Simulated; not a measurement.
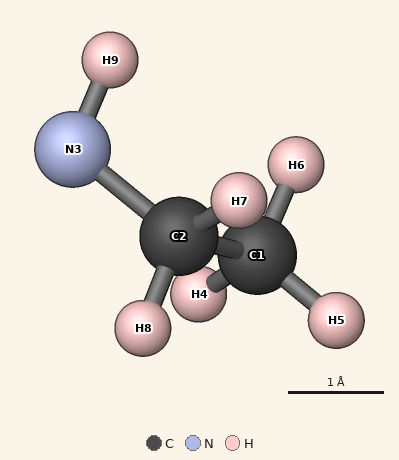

**Figure 1.** The structure as given in the input (ball-and-stick view, seen at a tilt; atoms are numbered from 1 in the order of the input). Bond lengths as drawn: C–C 1.51 Å, C–H 1.09 to 1.10 Å, C–N 1.46 Å and H–N 1.02 Å.

## Two runs on C$_{2}$H$_{6}$N

System: C$_{2}$H$_{6}$N, multiplicity 2, SMILES CC[NH].
Method of run A: UKS PBE0-D4/def2-TZVP.

Text and figures count atoms from 1; the logs count them from 0 in places.

**The input, run A**
```yaml
crystal:
  periodic: [false, false, false]
  atoms:
    - { symbol: C, position_ang: [-0.555657, 0.652841, -0.582912] }
    - { symbol: C, position_ang: [0.399838, -0.325649, 0.066965] }
    - { symbol: "N", position_ang: [0.036567, -0.610161, 1.45424] }
    - { symbol: H, position_ang: [-1.572222, 0.254684, -0.576248] }
    - { symbol: H, position_ang: [-0.270382, 0.854052, -1.618035] }
    - { symbol: H, position_ang: [-0.563112, 1.59829, -0.036974] }
    - { symbol: H, position_ang: [1.433622, 0.059506, 0.025947] }
    - { symbol: H, position_ang: [0.436874, -1.267849, -0.507176] }
    - { symbol: H, position_ang: [0.257424, 0.227331, 2.001513] }
magnetization:
  spin_polarized: true
  initial_magnetization: 1
basis:
  gaussian: { orbitals: def2-TZVP }
hamiltonian:
  xc: pbe0
  dispersion: d4
output:
  forces: true
```

Launched with:
```bash
dft run input.yaml --threads 1 --pin off --max-ram 2560MiB --backend cpu --events-out ev --progress --plain --runs-dir out
```

Hardware: 1 thread of Arm Neoverse V2, 24 GiB of memory available, shared host.

**Output (run A)**
```
Engine: dft, aarch64-unknown-linux-gnu
Functional definition: PBE0
  parameter a = 0.25
  parameter kappa = 0.804
  parameter beta = 0.06672455060314922
  exchange = (1 - a)*pbe_x(kappa = kappa, mu = beta*pi^2/3) + a*exact_x
  correlation = pbe_c(beta = beta)
779 factors; their error is unknown
mean field evaluation 1: about -3650.7491 eV, gradient 3.7e1 eV
mean field evaluation 2: about -3649.0542 eV, gradient 4.1e1 eV
mean field evaluation 4: about -3656.9955 eV, gradient 9.8e-1 eV
mean field evaluation 8: about -3656.9991 eV, gradient 5.0e-2 eV
mean field evaluation 16: about -3656.9859 eV, gradient 3.2e-4 eV
mean field -3656.98589905 eV, -134.3917529960 hartree, gradient 6.5e-5 eV, S^2 0.754244; 0 other end points of the search recorded, 0 dependent functions left out
the calculation of the forces begins
reference -3656.98592421 eV, -134.3917539205 hartree; 13, 12 occupied and 116, 117 virtual orbitals, 779 factors
Total energy: -3657.07400537 eV, -134.3949908437 hartree
Atom 0 at    -0.555657     0.652841    -0.582912 Å, force    -0.160732     0.152071     0.044622 eV/Å
Atom 1 at     0.399838    -0.325649     0.066965 Å, force     0.492093    -0.587955     0.509858 eV/Å
Atom 2 at     0.036567    -0.610161     1.454240 Å, force     0.124385    -0.097317    -0.744478 eV/Å
Atom 3 at    -1.572222     0.254684    -0.576248 Å, force     0.001197     0.005381    -0.016612 eV/Å
Atom 4 at    -0.270382     0.854052    -1.618035 Å, force     0.023581    -0.028530     0.026805 eV/Å
Atom 5 at    -0.563112     1.598290    -0.036974 Å, force    -0.017680     0.085006    -0.037327 eV/Å
Atom 6 at     1.433622     0.059506     0.025947 Å, force    -0.150058     0.171835     0.031320 eV/Å
Atom 7 at     0.436874    -1.267849    -0.507176 Å, force    -0.276267     0.180892     0.267493 eV/Å
Atom 8 at     0.257424     0.227331     2.001513 Å, force    -0.036519     0.118617    -0.081681 eV/Å
Dipole moment:     0.132484     0.333784    -0.206858 e Å
```

The input of run B differs as follows (lines with − go, lines with + come):
```diff
-    - { symbol: H, position_ang: [0.257424, 0.227331, 2.001513] }
+    - { symbol: H, position_ang: [0.730645, -0.14693, 2.048674] }
```

Predict how the results change.

With the same method and basis, run B lies 1.2 kcal/mol higher. The largest force goes from 0.921 to 1.230 eV/Å.

**Output (run B)**
```
Engine: dft, aarch64-unknown-linux-gnu
Functional definition: PBE0
  parameter a = 0.25
  parameter kappa = 0.804
  parameter beta = 0.06672455060314922
  exchange = (1 - a)*pbe_x(kappa = kappa, mu = beta*pi^2/3) + a*exact_x
  correlation = pbe_c(beta = beta)
779 factors; their error is unknown
mean field evaluation 1: about -3650.6653 eV, gradient 3.7e1 eV
mean field evaluation 2: about -3648.7661 eV, gradient 4.1e1 eV
mean field evaluation 4: about -3656.9416 eV, gradient 9.8e-1 eV
mean field evaluation 8: about -3656.9327 eV, gradient 5.2e-2 eV
mean field evaluation 16: about -3656.9327 eV, gradient 3.4e-4 eV
mean field -3656.93271587 eV, -134.3897985502 hartree, gradient 7.1e-5 eV, S^2 0.754294; 0 other end points of the search recorded, 0 dependent functions left out
the calculation of the forces begins
reference -3656.93274127 eV, -134.3897994838 hartree; 13, 12 occupied and 116, 117 virtual orbitals, 779 factors
Total energy: -3657.02047346 eV, -134.3930235820 hartree
Atom 0 at    -0.555657     0.652841    -0.582912 Å, force    -0.281006     0.047808     0.088645 eV/Å
Atom 1 at     0.399838    -0.325649     0.066965 Å, force     1.068872    -0.249081     0.555119 eV/Å
Atom 2 at     0.036567    -0.610161     1.454240 Å, force    -0.186637    -0.007633    -0.636278 eV/Å
Atom 3 at    -1.572222     0.254684    -0.576248 Å, force    -0.011850     0.010557     0.002953 eV/Å
Atom 4 at    -0.270382     0.854052    -1.618035 Å, force     0.056039    -0.045539     0.039300 eV/Å
Atom 5 at    -0.563112     1.598290    -0.036974 Å, force    -0.010975     0.036779    -0.037115 eV/Å
Atom 6 at     1.433622     0.059506     0.025947 Å, force    -0.210775     0.125222    -0.224512 eV/Å
Atom 7 at     0.436874    -1.267849    -0.507176 Å, force    -0.357196     0.095913     0.231394 eV/Å
Atom 8 at     0.730645    -0.146930     2.048674 Å, force    -0.066471    -0.014027    -0.019505 eV/Å
Dipole moment:     0.261256     0.217242    -0.185902 e Å
```

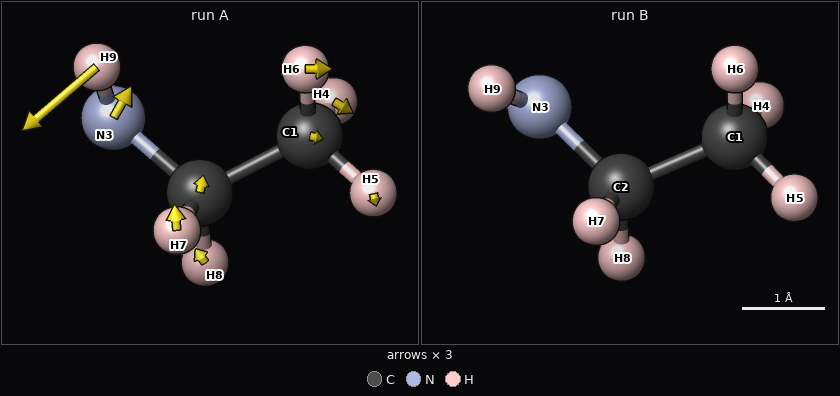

**Figure 2.** The two input geometries at one scale (ball-and-stick view, seen at a tilt). The yellow arrows on the first give the shifts of the atoms after the best rigid fit, magnified 3 times. The atom that moves furthest after the best rigid fit is H9 (0.41 Å). By element the largest moves are H 0.41 Å, N 0.16 Å, C 0.08 Å.

**The two runs side by side**

| quantity | run A | run B |
| --- | --- | --- |
| outcome | converged | converged |
| total energy (hartree) | −134.394991 | −134.393024 |
| ⟨S²⟩ | 0.754 | 0.754 |
| largest force (eV/Å) | 0.921 | 1.230 |
| basis functions | 129 | 129 |
| wall time (shared host) | 4.4 s | 4.4 s |
